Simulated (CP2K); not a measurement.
# AM1 run of C2H4GeN (SMILES [C]#[C][GeH2][NH2])

What is the vertical ionisation energy of C2H4GeN at AM1? 

Program for the calculation: CP2K 2026.2.

4 further runs of the same task are left out: 3 that didn't finish, 1 set aside as unsound or not needed.

**1. The molecule**

C2H4GeN: 8 atoms, total charge 0, spin state doublet. SMILES: `[C]#[C][GeH2][NH2]`. Geometry: a GFN2-xTB relaxation, a rough one for these elements and not checked as a minimum. This is one conformer, not always the lowest.

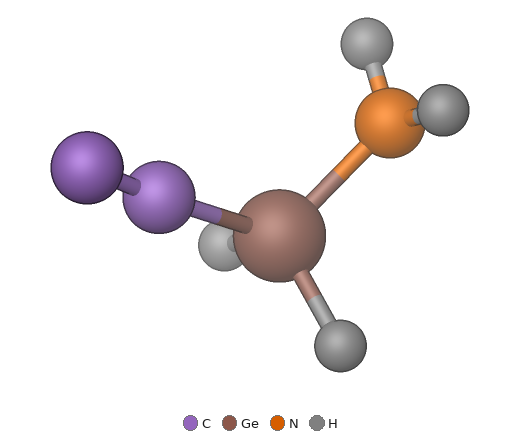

The structure, seen from a chosen angle (carbon purple, germanium brown, nitrogen orange, hydrogen grey).

**2. Energy and gradient at AM1**

molecule.xyz

```xyz
8

C      2.132580    -0.575610     1.851260
C      1.323440    -0.053410     1.136430
Ge    -0.013100     0.678720    -0.043230
N     -0.996700    -0.611610    -0.825720
H      0.674070     1.428280    -1.146110
H     -0.960230     1.516490     0.763670
H     -0.544000    -1.222890    -1.490340
H     -1.616060    -1.159970    -0.245960
```

calc.py

```python
import numpy as np
from ase.io import read
from ase.calculators.cp2k import CP2K

atoms = read("molecule.xyz")
atoms.set_cell([15.7, 14.7, 15.3])
atoms.center()
cp2k_input = """
&FORCE_EVAL
    METHOD Quickstep
    &DFT
        CHARGE 0
        MULTIPLICITY 2
        UKS T
        &QS
            METHOD AM1
            EPS_DEFAULT 1.0E-10
            &SE
                &COULOMB
                    CUTOFF [angstrom] 50
                    RC_RANGE [angstrom] 0
                &END COULOMB
                &EXCHANGE
                    CUTOFF [angstrom] 50
                    RC_RANGE [angstrom] 0
                &END EXCHANGE
            &END SE
        &END QS
        &POISSON
            PERIODIC NONE
            POISSON_SOLVER ANALYTIC
        &END POISSON
        &SCF
            SCF_GUESS ATOMIC
            EPS_SCF 1.0E-06
            MAX_SCF 40
            &OT ON
                MINIMIZER CG
                PRECONDITIONER FULL_ALL
            &END OT
            &OUTER_SCF
                EPS_SCF 1.0E-06
                MAX_SCF 5
            &END OUTER_SCF
        &END SCF
        &PRINT
            &MOMENTS
                PERIODIC F
                REFERENCE COM
                MAX_MOMENT 1
            &END MOMENTS
            &MO_CUBES
                NLUMO 3
                NHOMO -1
                WRITE_CUBE F
            &END MO_CUBES
            &HIRSHFELD OFF
            &END HIRSHFELD
        &END PRINT
    &END DFT
    &SUBSYS
    &END SUBSYS
&END FORCE_EVAL
"""
cp2k = CP2K(command="cp2k.psmp -s", label="run", inp=cp2k_input, basis_set=None, basis_set_file=None, potential_file=None, pseudo_potential=None, xc=None, cutoff=None, max_scf=None, charge=None, uks=False,
            force_eval_method=None, print_level="LOW", poisson_solver=None, stress_tensor=False)
atoms.calc = cp2k
print("E / eV:", round(atoms.get_potential_energy(), 6))
forces = atoms.get_forces()
print(np.array2string(forces, precision=5, suppress_small=True))
print("largest force / (eV/A): %.4f" % np.linalg.norm(forces, axis=1).max())
```

Run with:

```bash
$ OMP_NUM_THREADS=1 python calc.py
```

The program printed:

```text
E / eV: -594.897092
[[-0.23035  0.22984 -0.20442]
 [-0.2347  -0.1844  -0.19988]
 [ 0.63324 -0.062    0.54741]
 [-0.21671 -2.03864 -0.08124]
 [ 0.30256  0.23601 -0.40672]
 [-0.34589  0.27221  0.34662]
 [-0.43682  0.80173  0.559  ]
 [ 0.52868  0.74526 -0.56077]]
largest force / (eV/A): 2.0517
```

run.out:

```text
CP2K| version string:                                       CP2K version 2026.2
 CP2K| Input file name                                                   run.inp

[... 16 lines left out ...]
 *** WARNING in qs_kind_types.F:2264 :: Information provided in the input ***
[... 8 lines left out ...]
 *** WARNING in qs_kind_types.F:2264 :: Information provided in the input ***
[... 92 lines left out ...]
  Heat of formation [kcal/mol]:                               140.30791594435405
[... 20 lines left out ...]
  *** SCF run converged in    10 steps ***
[... 11 lines left out ...]
  outer SCF iter =    2 RMS gradient =   0.44E-06 energy =        -21.8620668014
[... 3 lines left out ...]
 SE_DIPOLE| Moment [a.u.]           0.21498430       0.09620279       0.17796350
[... 3 lines left out ...]
 *** WARNING in qs_scf_post_se.F:140 :: Printing of MO cube files not ***
[... 28 lines left out ...]
 -------------------------------------------------------------------------------
```

It took 2.8 s on 1 thread of Arm Neoverse N1, shared host; peak memory 0.14 GiB.

**3. The singlet cation, same level**

molecule.xyz is that of step 2.

job.py

```python
import numpy as np
from ase.io import read
from ase.calculators.cp2k import CP2K

atoms = read("molecule.xyz")
atoms.set_cell([15.7, 14.7, 15.3])
atoms.center()
inp = """
&FORCE_EVAL
    METHOD QUICKSTEP
    &DFT
        CHARGE 1
        MULTIPLICITY 1
        # Quickstep
        &QS
            METHOD AM1
            EPS_DEFAULT 1.0E-10
            &SE
                &COULOMB
                    CUTOFF [angstrom] 50
                    RC_RANGE [angstrom] 0
                &END COULOMB
                &EXCHANGE
                    CUTOFF [angstrom] 50
                    RC_RANGE [angstrom] 0
                &END EXCHANGE
            &END SE
        &END QS
        &POISSON
            PERIODIC NONE
            POISSON_SOLVER ANALYTIC
        &END POISSON
        # self-consistent field
        &SCF
            SCF_GUESS ATOMIC
            EPS_SCF 1.0E-06
            MAX_SCF 100
            ADDED_MOS 4
            &DIAGONALIZATION
                ALGORITHM STANDARD
            &END DIAGONALIZATION
            &MIXING
                METHOD DIRECT_P_MIXING
                ALPHA 0.4
            &END MIXING
        &END SCF
        # extra output
        &PRINT
            &MOMENTS
                PERIODIC F
                REFERENCE COM
                MAX_MOMENT 1
            &END MOMENTS
            &MO ON
                ENERGIES T
                OCCUPATION_NUMBERS T
                NDIGITS 6
                &EACH
                    QS_SCF 0
                &END EACH
                ADD_LAST NUMERIC
            &END MO
            &HIRSHFELD OFF
            &END HIRSHFELD
        &END PRINT
    &END DFT
    # structure
    &SUBSYS
    &END SUBSYS
&END FORCE_EVAL
"""
calculator = CP2K(command="cp2k.psmp -s", label="gas", inp=inp, basis_set=None, basis_set_file=None, potential_file=None, pseudo_potential=None, xc=None, cutoff=None, max_scf=None, charge=None, uks=False,
            force_eval_method=None, print_level="LOW", poisson_solver=None, stress_tensor=False)
atoms.calc = calculator
print("E / eV:", round(atoms.get_potential_energy(), 6))
forces = atoms.get_forces()
print(np.array2string(forces, precision=5, suppress_small=True))
print("largest force / (eV/A): %.4f" % np.linalg.norm(forces, axis=1).max())
```

Run with:

```bash
$ OMP_NUM_THREADS=1 python job.py
```

The program printed:

```text
E / eV: -581.830373
[[ 10.65407  -6.7507    9.45424]
 [-11.18837   7.04605  -9.96682]
 [  0.28295  -1.49318   0.37752]
 [  0.32408  -1.80555   0.36247]
 [  0.68353   0.67087  -0.72024]
 [ -0.57721   0.74739   0.73049]
 [ -0.46579   0.81697   0.30386]
 [  0.28673   0.76815  -0.54152]]
largest force / (eV/A): 16.5579
```

gas.out:

```text
CP2K| version string:                                       CP2K version 2026.2
 CP2K| Input file name                                                   gas.inp

[... 16 lines left out ...]
 *** WARNING in qs_kind_types.F:2264 :: Information provided in the input ***
[... 5 lines left out ...]
 *** WARNING in qs_kind_types.F:2264 :: Information provided in the input ***
[... 58 lines left out ...]
  Step     Update method      Time    Convergence         Total energy    Change
[... 108 lines left out ...]
  Total energy [eV]:                                         -581.83037323860140
[... 16 lines left out ...]
 SE_DIPOLE| Dipole type                                             non-periodic
[... 1 line left out ...]
 SE_DIPOLE| Moment [Debye]         -2.09966467       0.40907500      -1.80465151
[... 25 lines left out ...]
 dbcsr_finalize                    1720 11.2    0.005    0.005    0.020    0.020
[... 2 lines left out ...]
 -------------------------------------------------------------------------------
```

It took 1.6 s on 1 thread of Arm Neoverse N1, shared host; peak memory 0.13 GiB.

**4. Summary of results**

At AM1:

| quantity | value |
| --- | --- |
| doublet C2H4GeN: total energy | -21.86207 Eh |
| doublet C2H4GeN: dipole moment | 0.75 D |
| doublet C2H4GeN: heat of formation | 140.1 kcal/mol |
| singlet cation: total energy | -21.38187 Eh |
| singlet cation: HOMO energy | -14.88 eV |
| singlet cation: LUMO energy | -11.03 eV |
| singlet cation: HOMO–LUMO gap | 3.85 eV |
| singlet cation: heat of formation | 441.4 kcal/mol |
| vertical ionisation energy (to the singlet cation) | 13.067 eV |

In words: The vertical ionisation energy comes to 13.07 eV (301 kcal/mol). Only the singlet of the ionised species was computed; a triplet could lie lower.
